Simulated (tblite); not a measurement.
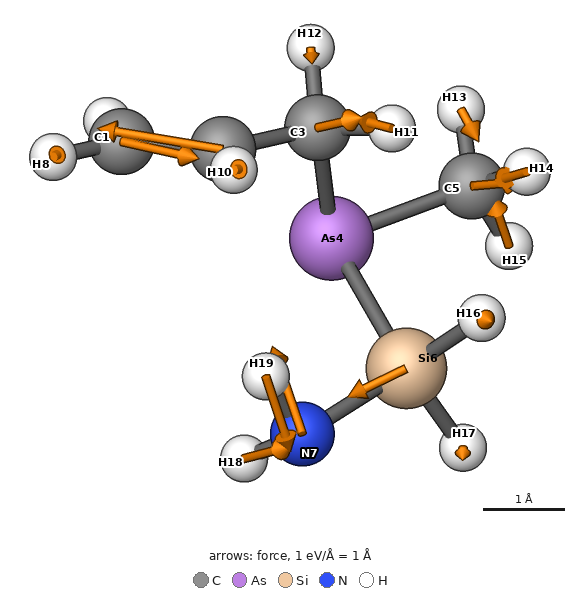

Starting geometry of C4H12AsNSi with the computed forces as orange arrows. The picture is a ball-and-stick view, seen from a free direction.

Method: tblite 0.8.0, GFN2-xTB geometry optimisation, gas phase. 

Question: Is this structure relaxed? If not, where do the atoms go?

Answer: It isn't relaxed: the largest force vector, on a C atom, is 1.62 eV/Å. The final displacements follow the starting forces only in part (cosine between the two patterns 0.36). The atom that moves furthest after the best rigid fit is an H atom (1.67 Å). By element the largest moves are H 1.67 Å, C 0.47 Å, N 0.19 Å, As 0.09 Å, Si 0.09 Å. Among the contacts that change: N–Si 1.786 → 1.727 Å, H–N 1.042 → 1.007 Å, C–H 1.115 → 1.090 Å, C–C 1.346 → 1.322 Å. Among the angles between lasting bonds that change: Si–N–H 107.3° → 118.8°, Si–N–H 107.6° → 118.4°, As–Si–H 109.9° → 115.9°. Among other motions, groups turn about N–Si by about 115°, C–C by about 40°. After 225 geometry steps the energy has fallen by 8.30 kcal/mol. The run took 3.1 s on 1 thread of Arm Neoverse N1 (shared host).
